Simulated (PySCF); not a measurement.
# C5H9B2O (SMILES BO[B]C(C)(C)C#C) (doublet): what the fields show

Input

```
{"job": {"kind": "epr", "basis": "pcH-1"}, "charge": 0, "multiplicity": 2}
B      3.205527     0.299298     0.130928
O      1.975766    -0.026525     0.492589
B      0.838865    -0.371805     0.901666
C     -0.606399    -0.202748     0.197295
C     -1.813591    -0.527033     1.089691
C     -0.630617    -1.103514    -1.051566
C     -0.685045     1.187851    -0.215623
C     -0.726519     2.339934    -0.543157
H      3.640645     1.338009     0.474404
H      3.828586    -0.474022    -0.503518
H     -1.780346    -1.567421     1.405358
H     -2.741743    -0.356493     0.545974
H     -1.814690     0.104354     1.975054
H     -0.569257    -2.150326    -0.760176
H      0.205056    -0.874938    -1.709804
H     -1.556643    -0.948866    -1.603833
H     -0.776594     3.346274    -0.835191
```

Command:

```sh
OMP_NUM_THREADS=1 python probes_run.py task.json out
```

Geometry: GFN2-xTB.

These are results of UKS B3LYP, pcH-1 on B C H O, non-relativistic, mean-field spin-orbit, GIAO (PySCF 2.14.0, density-fitted response routines), not measurements.

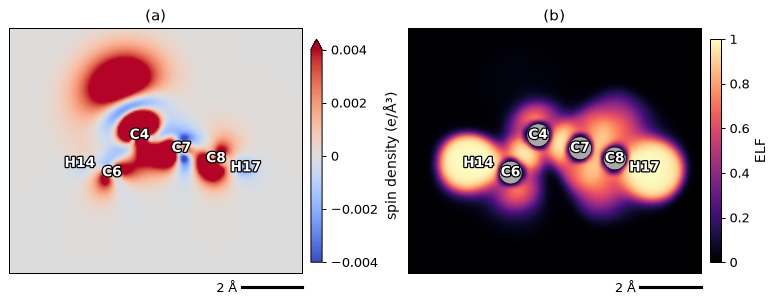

Figure 1. (a) spin density (α minus β); (b) ELF on the plane of atoms C4, C6 and H14. Grey discs cover the atomic cores in the ELF map.

**Read the bonding off the picture.**

The plane passes through C and H nuclei.
C–C (1.20 Å): the ELF peaks at about 0.85 between the atoms (a multiple bond).
C–H (1.05 Å): the ELF climbs to about 1 towards the hydrogen, as it does in any bond to H: an ordinary covalent bond to hydrogen.
The unpaired spin (1 electron) lies mostly on B3 (about 0.7), B1 (about 0.1) and C4 (about 0.1), in electrons by Hirshfeld's partition.

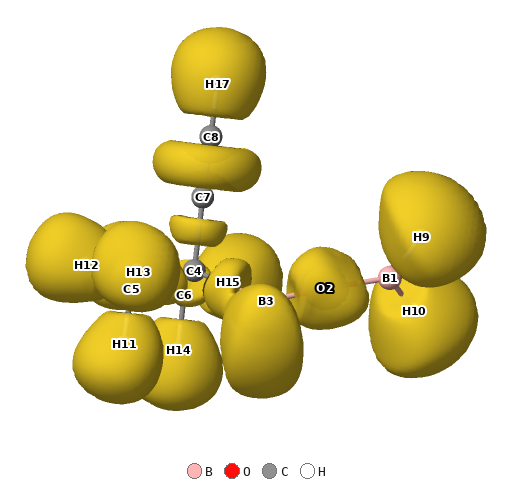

Figure 2. Isosurface of the electron localisation function at 0.75 (yellow), seen at a tilt. Only the valence region is drawn (cores and ρ < 0.01 e/Å³ removed).

**What do the ELF domains correspond to?**

At this value the surface marks out four regions between bonded C–C atoms (shared pairs), nine regions around hydrogen nuclei, one region on B in which the atom's valence shell and bonds are merged and one region on O in which the atom's valence shell and bonds are merged. Along the contacts the grid gives the following. B–O (1.26 Å): the ELF peaks at about 0.90 between the atoms; a short, strongly polar bond.

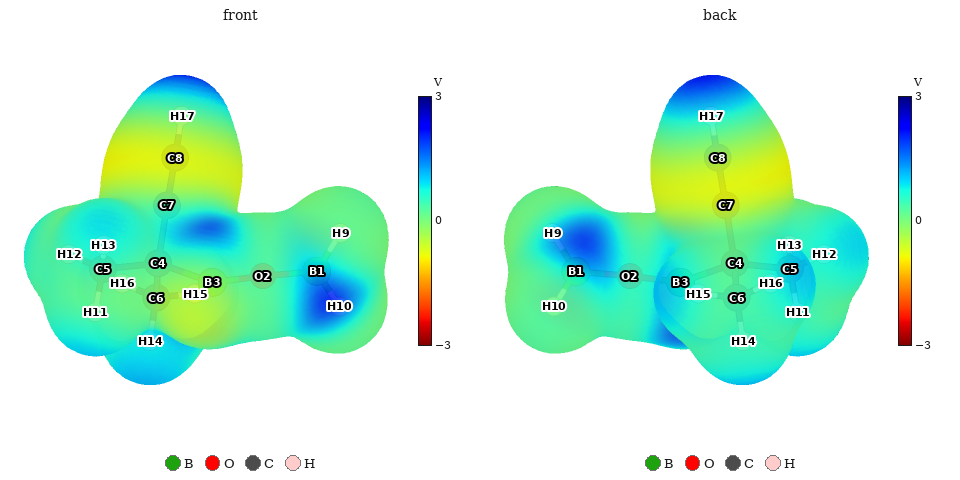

Figure 3. The molecular electrostatic potential painted on the density surface at 0.004 e/bohr³, seen from the front and from behind; the colour scale runs from red (negative) to blue (positive).

**Where is the surface potential most negative and most positive?**

The most negative region (about −0.9 V) lies over C7 and C8, the most positive (about +2.0 V) over B1 and H17.

The PySCF run behind this (17 atoms in its input) needed 81 s (wall time) on one thread of Arm Neoverse V2, with a peak memory of 1 GiB. The host was shared with other jobs, which can slow a run.
